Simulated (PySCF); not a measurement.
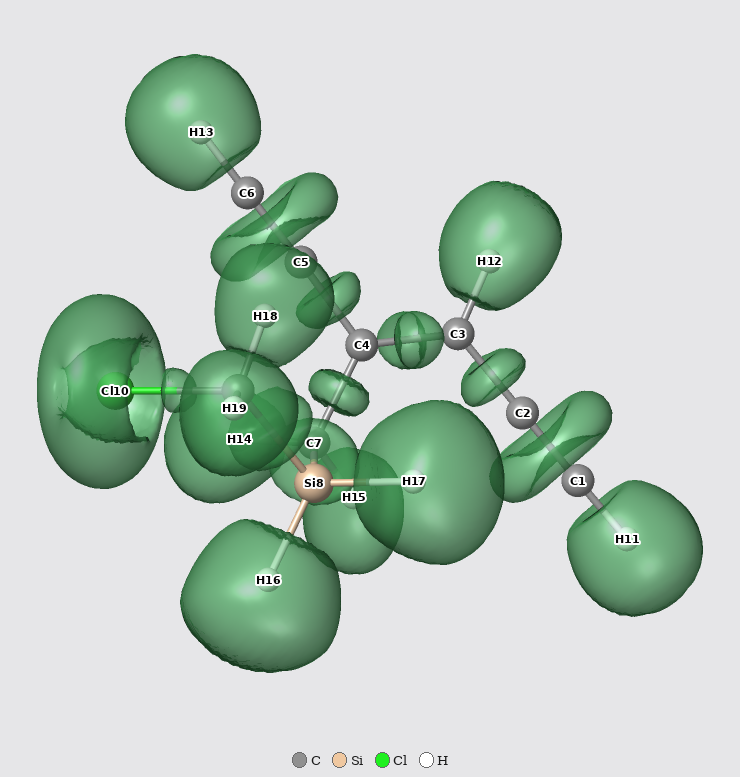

Figure 1: C8H9ClSi (SMILES C#C/C=C(/C#C)C[SiH2]CCl). Isosurface of the electron localisation function at 0.8 (green), seen at a tilt. Only the valence region is drawn (cores and ρ < 0.01 e/Å³ removed).

Geometry: GFN2-xTB.

Theory: PBE0/pcSseg-1, SCF density, gas phase, non-relativistic in PySCF 2.14.0.

| atom | x (Å) | y (Å) | z (Å) |
| --- | --- | --- | --- |
| C | 2.9862 | -2.2255 | -0.1418 |
| C | 2.5432 | -1.1302 | 0.0829 |
| C | 2.0357 | 0.1528 | 0.3418 |
| C | 0.8919 | 0.6143 | -0.1998 |
| C | 0.4410 | 1.9177 | 0.1011 |
| C | 0.0405 | 3.0275 | 0.3288 |
| C | 0.0283 | -0.2009 | -1.1078 |
| Si | -1.3028 | -1.1484 | -0.1174 |
| C | -2.4294 | 0.1384 | 0.7417 |
| Cl | -3.2223 | 1.1402 | -0.5057 |
| H | 3.3819 | -3.1779 | -0.3328 |
| H | 2.6212 | 0.7781 | 1.0038 |
| H | -0.3062 | 3.9963 | 0.5331 |
| H | -0.4573 | 0.4504 | -1.8358 |
| H | 0.6479 | -0.9176 | -1.6470 |
| H | -2.1203 | -1.9538 | -1.0256 |
| H | -0.6862 | -1.9578 | 0.9387 |
| H | -1.8783 | 0.8244 | 1.3812 |
| H | -3.2249 | -0.3187 | 1.3247 |

Describe the localisation domains.

Answer. The surface consists of six regions between bonded C–C atoms (shared pairs), one region between bonded C–Cl atoms (shared pairs), two regions between bonded C–Si atoms (shared pairs), nine regions around hydrogen nuclei and one ring or bowl of non-bonding electrons around Cl.

Values along some short contacts:
C–C (1.20 Å): the ELF peaks at about 0.85 between the atoms; a short, multiple covalent bond. C–Cl (1.79 Å): the ELF peaks at about 0.90 between the atoms, as expected for a shared electron pair.

The PBE0/pcSseg-1 NMR shielding run behind this (19 atoms in its input) took 69 s (wall time) on one thread of Arm Neoverse V2, with a peak memory of 1.1 GiB. The host was shared, so the time is rough.
